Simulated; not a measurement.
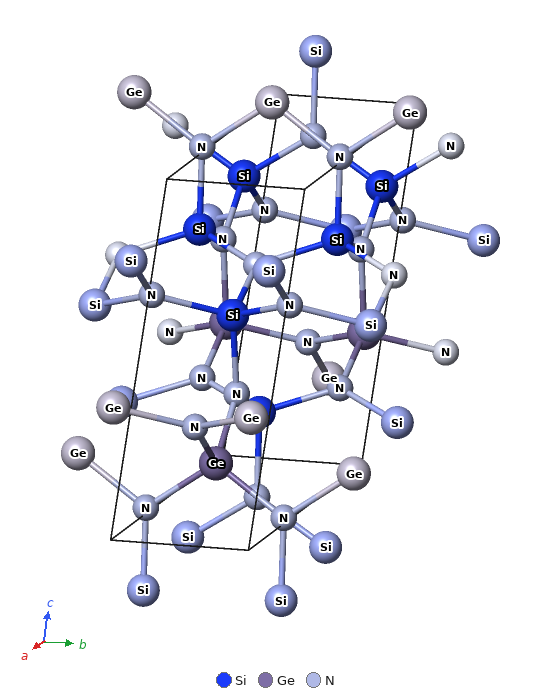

This ball-and-stick model is shown slightly off an axis. The wireframe shows the conventional unit cell. Bonded atoms from the next cells complete the picture, in fainter colours.

Si₂GeN₄, space group Pm (No. 6), a = 7.741 Å, b = 2.963 Å, c = 7.752 Å, α = 90.00°, β = 119.81°, γ = 90.00°. The cell started as a structure type filled with these elements by a generator (whether the compound takes this form wasn't checked). Earlier steps of the study, as a rule a relaxation of our own, may have changed the cell and positions, so they can lie some per cent off the listed ones. The program was used for an electronic-structure calculation on it.

This one geometry was computed with an electronic-structure code (DFT, plane waves, PAW) at five levels of theory: PBE, PBE0, PBE with spin-orbit coupling, r2SCAN and HSE06. It was relaxed beforehand with r2SCAN.

> Which level gives the highest pressure at this volume, and what does that say about its equilibrium volume?

Highest: PBE (6.0 GPa) and PBE with spin-orbit coupling (5.9 GPa), which points to the largest equilibrium volume. Lowest, with the smallest volume: PBE0 (-0.8 GPa) and HSE06 (-0.6 GPa). Levels within 0.5 GPa of each other can't be told apart.

> How does the band gap change with the level of theory?

PBE with spin-orbit coupling: a gap of 3.76 eV, indirect; PBE: a gap of 3.76 eV, indirect; r2SCAN: a gap of 4.29 eV, indirect; HSE06: a gap of 5.30 eV, indirect; PBE0: a gap of 6.05 eV, indirect.

> Collect the results in a table.

| level | cutoff (eV) | k-mesh of the run's cell | gap (eV) | pressure (GPa) |
| --- | --- | --- | --- | --- |
| PBE | 420 | 4×8×4 | 3.76 | 6.0 |
| PBE0 | 420 | 2×6×2 | 6.05 | -0.8 |
| PBE with spin-orbit coupling | 420 | 4×8×4 | 3.76 | 5.9 |
| r2SCAN | 500 | 4×8×4 | 4.29 | 0.0 |
| HSE06 | 420 | 2×6×2 | 5.30 | -0.6 |

Gaps are taken on the k-mesh, the band path or extra points of each run.

Timing: 5 timed runs behind this (inputs of 14 atoms) took 3.5 to 44 s of wall time each (median 12 s), on one NVIDIA H100 GPU, with 2 threads of AMD EPYC 7R13 (Zen 3). Of these: r2SCAN single point, 3.5 s; PBE band structure, 4.3 s; HSE06 single point, 43 s; PBE0 single point, 44 s. This isn't a like-for-like benchmark. The hosts were shared with other jobs. The program was a development build.
